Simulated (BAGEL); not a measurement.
**singlet [C3H3O2]+: levels of theory compared**

Wanted: a comparison of 5 runs (HF/STO-3G, HF/3-21G, B3LYP/6-31G*, PBE0/6-31G*, RI-MP2/6-31G*) of singlet [C3H3O2]+. 

Program for the calculation: BAGEL 1.2.2.

1 further run of the same task is left out (set aside as unsound or not needed). Runs told in other sessions of the task aren't counted.

**1. The system as given**

[C3H3O2]+ has 8 atoms, charge +1, and is taken as a singlet. As SMILES of the parent species, `O=C1[CH]CO1`. The shape is that of a GFN2-xTB optimisation. That shape belongs to the parent species and isn't relaxed for this state.

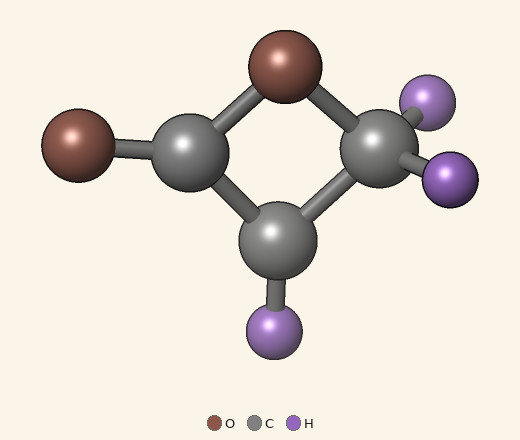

Viewed from a chosen angle; oxygen brown, carbon grey, hydrogen purple.

**2. A single-point energy at HF/STO-3G (density fitting with qzvpp-jkfit) (run 1)**

Contents of job.json:

```json
{ "bagel": [

{
  "title": "molecule",
  "basis": "sto-3g",
  "df_basis": "qzvpp-jkfit",
  "angstrom": true,
  "geometry": [
    { "atom": "O", "xyz": [   -0.477200,    2.120610,    0.892250 ] },
    { "atom": "C", "xyz": [   -0.270880,    1.057870,    0.382660 ] },
    { "atom": "C", "xyz": [    0.437360,   -0.165540,    0.688120 ] },
    { "atom": "C", "xyz": [   -0.030730,   -0.669940,   -0.622690 ] },
    { "atom": "O", "xyz": [   -0.705170,    0.581300,   -0.846300 ] },
    { "atom": "H", "xyz": [    1.036650,   -0.552950,    1.485290 ] },
    { "atom": "H", "xyz": [    0.740130,   -0.859130,   -1.377420 ] },
    { "atom": "H", "xyz": [   -0.730170,   -1.512230,   -0.601910 ] }
  ]
},
{
  "title": "hf",
  "charge": 1
},
{
  "title": "print",
  "file": "orbitals.molden",
  "orbitals": true
}

]}
```

Command:

```console
BAGEL_NUM_THREADS=1 BAGEL job.json > job.out
```

The log of the run:

```text
* using 1 threads per process

  ===============================================================
  ===============================================================

  *** Geometry ***

  { "atom" : "O", "xyz" : [     -0.901777,      4.007372,      1.686108 ] },
  { "atom" : "C", "xyz" : [     -0.511889,      1.999085,      0.723123 ] },
  { "atom" : "C", "xyz" : [      0.826491,     -0.312825,      1.300358 ] },
  { "atom" : "C", "xyz" : [     -0.058071,     -1.266003,     -1.176714 ] },
  { "atom" : "O", "xyz" : [     -1.332578,      1.098498,     -1.599275 ] },
  { "atom" : "H", "xyz" : [      1.958985,     -1.044924,      2.806791 ] },
  { "atom" : "H", "xyz" : [      1.398643,     -1.623520,     -2.602947 ] },
  { "atom" : "H", "xyz" : [     -1.379821,     -2.857701,     -1.137445 ] },

  Number of auxiliary basis functions:      433

  Since a DF basis is specified, we compute 2- and 3-index integrals:
    o Being stored without compression. Storage requirement is 0.003 GB

  Number of basis functions:       28
  Number of electrons      :       37

    * METHOD: MOLECULE                             0.14

  *** RHF ***

  === Nuclear Repulsion ===
   163.9285494973

      * DIIS with orbital gradients will be used.

  === RHF iteration (sto-3g) ===
      0       -260.95098380          0.03635105           0.02
      1       -261.08520860          0.03097212           0.02
      2       -261.25645061          0.00420957           0.02
      3       -261.26265945          0.00192474           0.02
      4       -261.26456369          0.00067203           0.02
      5       -261.26496342          0.00022315           0.02
      6       -261.26500225          0.00009216           0.02
      7       -261.26500996          0.00003665           0.02
      8       -261.26501127          0.00000941           0.02
      9       -261.26501135          0.00000286           0.02
     10       -261.26501136          0.00000129           0.02
     11       -261.26501136          0.00000057           0.02
     12       -261.26501136          0.00000038           0.02
     13       -261.26501136          0.00000024           0.02
     14       -261.26501136          0.00000015           0.02
     15       -261.26501136          0.00000007           0.02
     16       -261.26501136          0.00000003           0.02
     17       -261.26501136          0.00000001           0.02
     18       -261.26501136          0.00000001           0.02
    * SCF iteration converged.

    * Permanent dipole moment:
           (   -1.200276,     1.797047,    -0.753628) a.u.

    * METHOD: HF                                   0.36

    * METHOD: PRINT                                0.00

  ===============================================================
```

It took 0.66 s on 1 thread of Arm Neoverse V2, shared host.

**3. The energy at HF/3-21G (density fitting with qzvpp-jkfit) (run 2)**

Contents of hf.json:

```json
{ "bagel": [

{
  "title": "molecule",
  "basis": "3-21g",
  "df_basis": "qzvpp-jkfit",
  "angstrom": true,
  "geometry": [
    { "atom": "O", "xyz": [   -0.477200,    2.120610,    0.892250 ] },
    { "atom": "C", "xyz": [   -0.270880,    1.057870,    0.382660 ] },
    { "atom": "C", "xyz": [    0.437360,   -0.165540,    0.688120 ] },
    { "atom": "C", "xyz": [   -0.030730,   -0.669940,   -0.622690 ] },
    { "atom": "O", "xyz": [   -0.705170,    0.581300,   -0.846300 ] },
    { "atom": "H", "xyz": [    1.036650,   -0.552950,    1.485290 ] },
    { "atom": "H", "xyz": [    0.740130,   -0.859130,   -1.377420 ] },
    { "atom": "H", "xyz": [   -0.730170,   -1.512230,   -0.601910 ] }
  ]
},
{ "title": "hf", "charge": 1 },
{ "title": "print", "file": "orbitals.molden", "orbitals": true }

]}
```

Command:

```console
BAGEL_NUM_THREADS=1 BAGEL hf.json > hf.out
```

The log of the run:

```text
* using 1 threads per process

  ===============================================================
  ===============================================================

  *** Geometry ***

  { "atom" : "O", "xyz" : [     -0.901777,      4.007372,      1.686108 ] },
  { "atom" : "C", "xyz" : [     -0.511889,      1.999085,      0.723123 ] },
  { "atom" : "C", "xyz" : [      0.826491,     -0.312825,      1.300358 ] },
  { "atom" : "C", "xyz" : [     -0.058071,     -1.266003,     -1.176714 ] },
  { "atom" : "O", "xyz" : [     -1.332578,      1.098498,     -1.599275 ] },
  { "atom" : "H", "xyz" : [      1.958985,     -1.044924,      2.806791 ] },
  { "atom" : "H", "xyz" : [      1.398643,     -1.623520,     -2.602947 ] },
  { "atom" : "H", "xyz" : [     -1.379821,     -2.857701,     -1.137445 ] },

  Number of auxiliary basis functions:      433

  Since a DF basis is specified, we compute 2- and 3-index integrals:
    o Being stored without compression. Storage requirement is 0.009 GB

  Number of basis functions:       51
  Number of electrons      :       37

    * METHOD: MOLECULE                             0.14

  *** RHF ***

  === Nuclear Repulsion ===
   163.9285494973

      * DIIS with orbital gradients will be used.

  === RHF iteration (3-21g) ===
      0       -262.87709851          0.03337681           0.03
      1       -262.97520518          0.03113907           0.03
      2       -263.13546407          0.00386989           0.03
      3       -263.13980933          0.00247080           0.03
      4       -263.14148328          0.00066630           0.03
      5       -263.14189202          0.00025666           0.03
      6       -263.14194648          0.00009114           0.03
      7       -263.14195350          0.00003507           0.03
      8       -263.14195478          0.00001516           0.03
      9       -263.14195497          0.00000608           0.03
     10       -263.14195499          0.00000240           0.03
     11       -263.14195499          0.00000095           0.03
     12       -263.14195499          0.00000042           0.03
     13       -263.14195499          0.00000022           0.03
     14       -263.14195499          0.00000009           0.03
     15       -263.14195499          0.00000005           0.03
     16       -263.14195499          0.00000002           0.03
     17       -263.14195499          0.00000001           0.03
    * SCF iteration converged.

    * Permanent dipole moment:
           (   -1.535976,     2.522696,    -0.776081) a.u.

    * METHOD: HF                                   0.65

    * METHOD: PRINT                                0.00

  ===============================================================
```

Run time: 0.95 s. Hardware: 1 thread of Arm Neoverse V2, shared host.

Run 3 isn't shown in full; the table further down has it.

**4. The energy at PBE0/6-31G(d) (density fitting with qzvpp-jkfit, spherical functions) (run 4)**

Contents of dft.json:

```json
{ "bagel" : [

{
  "title" : "molecule",
  "basis" : "6-31gs.json",
  "df_basis" : "qzvpp-jkfit",
  "angstrom" : true,
  "geometry" : [
    { "atom" : "O", "xyz" : [      -0.477200,       2.120610,       0.892250 ] },
    { "atom" : "C", "xyz" : [      -0.270880,       1.057870,       0.382660 ] },
    { "atom" : "C", "xyz" : [       0.437360,      -0.165540,       0.688120 ] },
    { "atom" : "C", "xyz" : [      -0.030730,      -0.669940,      -0.622690 ] },
    { "atom" : "O", "xyz" : [      -0.705170,       0.581300,      -0.846300 ] },
    { "atom" : "H", "xyz" : [       1.036650,      -0.552950,       1.485290 ] },
    { "atom" : "H", "xyz" : [       0.740130,      -0.859130,      -1.377420 ] },
    { "atom" : "H", "xyz" : [      -0.730170,      -1.512230,      -0.601910 ] }
  ]
},

{ "title" : "ks", "xc_func" : "pbe0", "charge" : 1 },

{ "title" : "print", "file" : "orbitals.molden", "orbitals" : true }

]}
```

The basis set 6-31G* is read from a file made from the Basis Set Exchange's data (not shown).

Command:

```console
BAGEL_NUM_THREADS=1 BAGEL dft.json > dft.out
```

The log of the run:

```text
* using 1 threads per process

  ===============================================================
  ===============================================================

  *** Geometry ***

  { "atom" : "O", "xyz" : [     -0.901777,      4.007372,      1.686108 ] },
  { "atom" : "C", "xyz" : [     -0.511889,      1.999085,      0.723123 ] },
  { "atom" : "C", "xyz" : [      0.826491,     -0.312825,      1.300358 ] },
  { "atom" : "C", "xyz" : [     -0.058071,     -1.266003,     -1.176714 ] },
  { "atom" : "O", "xyz" : [     -1.332578,      1.098498,     -1.599275 ] },
  { "atom" : "H", "xyz" : [      1.958985,     -1.044924,      2.806791 ] },
  { "atom" : "H", "xyz" : [      1.398643,     -1.623520,     -2.602947 ] },
  { "atom" : "H", "xyz" : [     -1.379821,     -2.857701,     -1.137445 ] },

  Number of auxiliary basis functions:      433

  Since a DF basis is specified, we compute 2- and 3-index integrals:
    o Being stored without compression. Storage requirement is 0.020 GB

  Number of basis functions:       76
  Number of electrons      :       37

    * METHOD: MOLECULE                             0.19

  *** Kohn-Sham DFT ***

    * Removing 15759 points whose weight is below 1.00e-10
    * Grid points: 103489

  === Nuclear Repulsion ===
   163.9285494973

       - DIIS with orbital gradients will be used.

  === KS iteration (pbe0 / 6-31gs.json) ===
      0       -232.42877092          0.15400394           0.29
      1       -199.82517922          0.20912402           0.28
      2       -220.13659274          0.18445592           0.28
      3       -261.76439430          0.10526426           0.28
      4       -263.46202002          0.07394611           0.28
      5       -265.44585523          0.03045133           0.28
      6       -265.66054028          0.01943598           0.28
      7       -265.80354014          0.00653291           0.28
      8       -265.81818793          0.00340427           0.28
      9       -265.82251756          0.00067042           0.29
     10       -265.82261087          0.00053796           0.28
     11       -265.82269164          0.00024493           0.28
     12       -265.82270516          0.00017816           0.28
     13       -265.82271186          0.00013386           0.28
     14       -265.82271824          0.00005294           0.28
     15       -265.82271929          0.00002215           0.28
     16       -265.82271947          0.00001254           0.28
     17       -265.82271951          0.00000446           0.28
     18       -265.82271952          0.00000218           0.28
     19       -265.82271952          0.00000039           0.28
     20       -265.82271952          0.00000021           0.28
     21       -265.82271952          0.00000008           0.29
     22       -265.82271952          0.00000001           0.28
     23       -265.82271952          0.00000001           0.28
    * SCF iteration converged.

    * Permanent dipole moment:
           (   -1.227839,     2.244264,    -0.427313) a.u.

    * METHOD: KS                                   7.22

    * METHOD: PRINT                                0.01

  ===============================================================
```

Run time: 7.8 s. Hardware: 1 thread of Arm Neoverse V2, shared host; peak memory 0.37 GiB.

**5. The energy at RI-MP2/6-31G(d) (density fitting with qzvpp-jkfit, spherical functions) (run 5)**

Contents of job.json:

```json
{ "bagel" : [

{
  "title" : "molecule",
  "basis" : "6-31gs.json",
  "df_basis" : "qzvpp-jkfit",
  "angstrom" : "true",
  "geometry" : [
    { "atom" : "O", "xyz" : [      -0.477200,       2.120610,       0.892250 ] },
    { "atom" : "C", "xyz" : [      -0.270880,       1.057870,       0.382660 ] },
    { "atom" : "C", "xyz" : [       0.437360,      -0.165540,       0.688120 ] },
    { "atom" : "C", "xyz" : [      -0.030730,      -0.669940,      -0.622690 ] },
    { "atom" : "O", "xyz" : [      -0.705170,       0.581300,      -0.846300 ] },
    { "atom" : "H", "xyz" : [       1.036650,      -0.552950,       1.485290 ] },
    { "atom" : "H", "xyz" : [       0.740130,      -0.859130,      -1.377420 ] },
    { "atom" : "H", "xyz" : [      -0.730170,      -1.512230,      -0.601910 ] }
  ]
},

{ "title" : "hf", "charge" : 1 },

{ "title" : "mp2", "charge" : 1, "ncore" : 5 }

]}
```

The basis set 6-31G* is read from a file made from the Basis Set Exchange's data (not shown).

Command:

```console
BAGEL_NUM_THREADS=1 BAGEL job.json > job.out
```

The log of the run:

```text
* using 1 threads per process

  ===============================================================
  ===============================================================

  *** Geometry ***

  { "atom" : "O", "xyz" : [     -0.901777,      4.007372,      1.686108 ] },
  { "atom" : "C", "xyz" : [     -0.511889,      1.999085,      0.723123 ] },
  { "atom" : "C", "xyz" : [      0.826491,     -0.312825,      1.300358 ] },
  { "atom" : "C", "xyz" : [     -0.058071,     -1.266003,     -1.176714 ] },
  { "atom" : "O", "xyz" : [     -1.332578,      1.098498,     -1.599275 ] },
  { "atom" : "H", "xyz" : [      1.958985,     -1.044924,      2.806791 ] },
  { "atom" : "H", "xyz" : [      1.398643,     -1.623520,     -2.602947 ] },
  { "atom" : "H", "xyz" : [     -1.379821,     -2.857701,     -1.137445 ] },

  Number of auxiliary basis functions:      433

  Since a DF basis is specified, we compute 2- and 3-index integrals:
    o Being stored without compression. Storage requirement is 0.020 GB

  Number of basis functions:       76
  Number of electrons      :       37

    * METHOD: MOLECULE                             0.19

  *** RHF ***

  === Nuclear Repulsion ===
   163.9285494973

      * DIIS with orbital gradients will be used.

  === RHF iteration (6-31gs.json) ===
      0       -264.32662593          0.02786961           0.05
      1       -264.44360479          0.02471309           0.05
      2       -264.63889948          0.00305253           0.05
      3       -264.64370221          0.00191870           0.05
      4       -264.64546860          0.00046973           0.05
      5       -264.64579978          0.00018615           0.05
      6       -264.64584432          0.00005541           0.05
      7       -264.64584868          0.00002574           0.05
      8       -264.64584968          0.00000893           0.05
      9       -264.64584983          0.00000307           0.05
     10       -264.64584984          0.00000230           0.05
     11       -264.64584984          0.00000071           0.05
     12       -264.64584984          0.00000034           0.05
     13       -264.64584984          0.00000014           0.05
     14       -264.64584984          0.00000007           0.05
     15       -264.64584984          0.00000002           0.05
     16       -264.64584984          0.00000001           0.05
    * SCF iteration converged.

    * Permanent dipole moment:
           (   -1.457161,     2.517618,    -0.630930) a.u.

    * METHOD: HF                                   0.98

  *** RHF ***

  === Nuclear Repulsion ===
   163.9285494973

      * DIIS with orbital gradients will be used.

  === RHF iteration (6-31gs.json) ===
      0       -264.64584984          0.00000001           0.05
    * SCF iteration converged.

    * Permanent dipole moment:
           (   -1.457161,     2.517618,    -0.630930) a.u.

  === DF-MP2 calculation ===

    * freezing 5 orbitals
    * 3-index integral transformation done
    * assembly done

      MP2 correlation energy:   -0.7001480664      0.04

      MP2 total energy:       -265.3459979109

    * METHOD: MP2                                  0.16

  ===============================================================
```

Run time: 1.5 s. Hardware: 1 thread of Arm Neoverse V2, shared host.

**6. All runs side by side**

```tsv
run	level	frozen core orbitals	energy (Eh)	HOMO energy (eV)	LUMO energy (eV)	HOMO–LUMO gap (eV)	wall time
1	HF/STO-3G (density fitting with qzvpp-jkfit)	–	-261.265011	-16.79	-6.58	10.21	0.66 s
2	HF/3-21G (density fitting with qzvpp-jkfit)	–	-263.141955	-18.94	-8.60	10.34	0.95 s
3	B3LYP/6-31G* (density fitting with qzvpp-jkfit, spherical functions)	–	-266.115347	-15.03	-12.58	2.45	7.8 s
4	PBE0/6-31G* (density fitting with qzvpp-jkfit, spherical functions)	–	-265.822720	-15.35	-12.42	2.93	7.8 s
5	RI-MP2/6-31G* (density fitting with qzvpp-jkfit, spherical functions)	5	-265.345998	–	–	–	1.5 s
```

**7. Outcome**

| quantity | value |
| --- | --- |
| run 5: total energy | -265.34600 Eh |
| run 5: correlation energy (5 core orbitals frozen) | -700.1 mEh |

What this shows: Over runs 1, 2, 3, 4 the HOMO–LUMO gap runs from 2.45 eV (B3LYP/6-31G*) to 10.34 eV (HF/3-21G). The two ends differ in method and basis. Totals of different functionals can't be ranked against each other. In run 1 the basis is minimal, so the values are rough. All runs together took 19 s, the longest 7.8 s.
